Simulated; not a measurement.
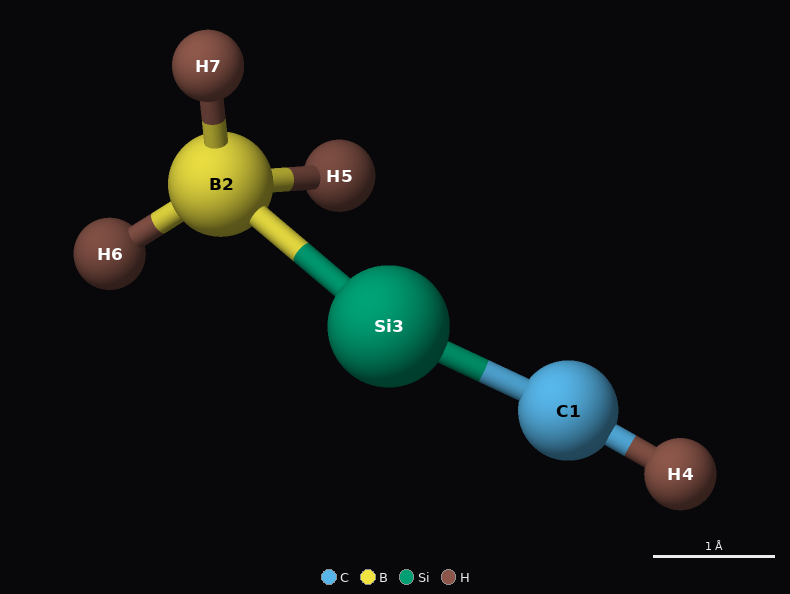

Orthographic view with a scale bar. State: neutral, doublet. The geometry was computed by an optimisation with PBE0-D4/def2-TZVP. No frequency run is at hand to confirm it as a minimum.

Give an XYZ file in the frame of the picture: x to the right, y up, z towards the viewer, origin at the mean of the atomic positions.

```xyz
7
CH4BSi
C    1.74  -1.17   0.34
B   -1.15   0.72  -0.15
Si   0.24  -0.47   0.47
H    2.67  -1.70   0.39
H   -0.17   0.79  -0.94
H   -2.08   0.14  -0.63
H   -1.26   1.70   0.52
```

Cost: the PBE0-D4/def2-TZVP run behind this (7 atoms in its input) took 28 s on 2 threads of Arm Neoverse V2. The host was shared with other jobs. The program was a development build.
